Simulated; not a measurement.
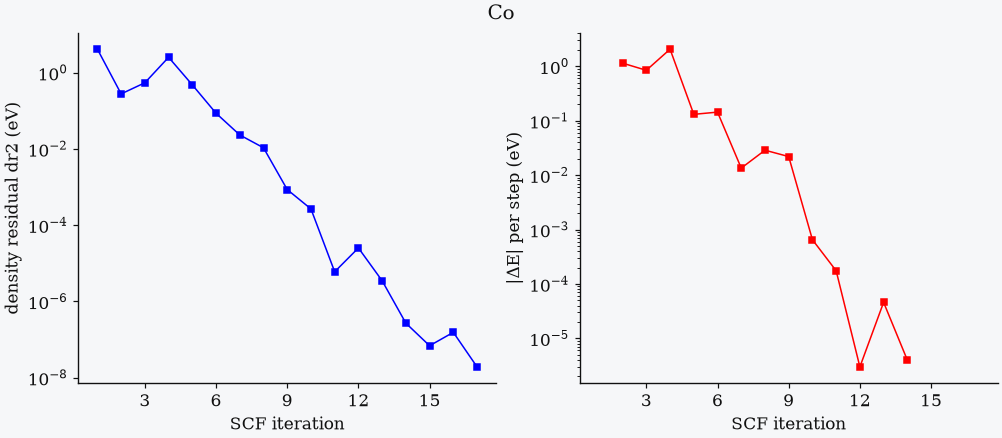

The plot shows the SCF iterations of a calculation: density residual dr2, step-to-step change of the Harris–Foulkes energy. Energy differences below 3 × 10⁻⁶ eV aren't drawn. dr2 is the charge part; the magnetisation has a residual of its own.

The run: Co (P6_3/mmc, 4 atoms in the cell), by DFT r2SCAN, scalar-relativistic, plane waves, PAW; cutoff 600 eV, 20×10×10 k-mesh, Gaussian smearing of 0.05 eV, collinear spins.

**Was self-consistency reached?**

The run converged; it took 17 iterations. The residual falls unevenly and jumps up by a factor of two or more 3 times on the way down. The state reached needn't be the lowest one.

**What is the residual at the start and at the end?**

It starts near 4 and ends near 2 × 10⁻⁸ eV.

Time and hardware: a run of the r2SCAN single point behind this (4 atoms in its input) took 4.1 min of wall time on 2 threads (processor not recorded). The program was a development build.
